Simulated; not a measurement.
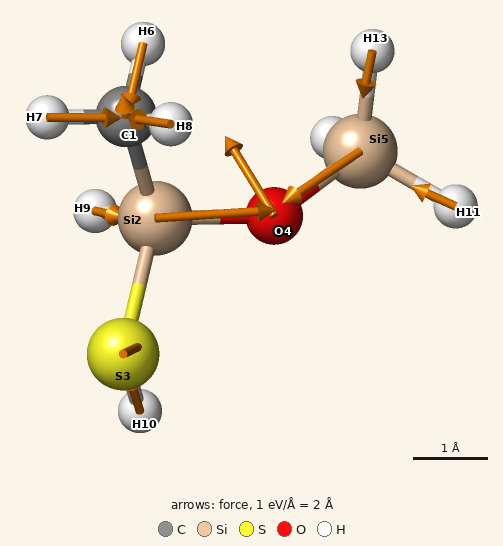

Starting geometry of CH₈OSSi₂ with the computed forces as orange arrows. A ball-and-stick model, seen at a tilt.

The start comes from PBE-D4/def2-SVP.

Method: RKS PBE0-D4/def2-TZVP.

Input file:
```yaml
crystal:
  periodic: [false, false, false]
  atoms:
    - {symbol: C, position_ang: [-1.880054, 0.213044, -0.520822]}
    - {symbol: Si, position_ang: [-0.414543, -0.862970, -0.063500]}
    - {symbol: S, position_ang: [-1.100800, -2.211255, 1.471401]}
    - {symbol: O, position_ang: [0.846298, 0.067900, 0.532105]}
    - {symbol: Si, position_ang: [1.977096, 1.232059, 0.132179]}
    - {symbol: H, position_ang: [-1.590490, 0.956645, -1.291355]}
    - {symbol: H, position_ang: [-2.711363, -0.398979, -0.924893]}
    - {symbol: H, position_ang: [-2.249747, 0.764438, 0.367326]}
    - {symbol: H, position_ang: [0.109519, -1.640106, -1.240822]}
    - {symbol: H, position_ang: [0.061719, -2.920241, 1.503741]}
    - {symbol: H, position_ang: [2.797253, 1.531037, 1.352689]}
    - {symbol: H, position_ang: [2.879316, 0.740271, -0.969811]}
    - {symbol: H, position_ang: [1.296297, 2.493355, -0.333537]}
basis:
  gaussian: {orbitals: def2-TZVP}
hamiltonian: {xc: pbe0, dispersion: d4}
relax: {f_tol: 0.005, max_steps: 150}
```

Command:
```bash
dft run in.yaml --threads 4 --pin off --events-out ev --progress --plain --max-ram 10444MiB
```

### What follows when this structure is relaxed?

It isn't relaxed: the largest force vector, on Si2, is 0.83 eV/Å. The final displacements follow the starting forces only in part (cosine between the two patterns 0.32). The energy falls by 0.143 eV in 63 accepted moves (73 points after the start). Largest force component: 0.66 eV/Å at the start, 0.0041 eV/Å at the end. The line search rejected the trial steps at points 3, 19, 20, 38, 49, 52, 56, 57 and more of the run, counted from 0. The atom that moves furthest after the best rigid fit is H12 (1.91 Å). By element the largest moves are H 1.91 Å, O 1.21 Å, S 0.90 Å, Si 0.40 Å, C 0.24 Å. Some distances before and after: Si2–O4 1.677 → 1.637 Å, O4–Si5 1.671 → 1.640 Å, Si5–H13 1.507 → 1.483 Å, Si2–H9 1.505 → 1.482 Å. Bond angles that change, for instance: Si2–O4–Si5 144.1° → 139.9°, O4–Si5–H13 110.6° → 107.5°, O4–Si5–H11 108.3° → 110.7°. Among other motions, groups turn about Si2–O4 by about 160°, O4–Si5 by about 130°. Cost: 6.5 min on 4 threads of Arm Neoverse V1, with other jobs on the host.
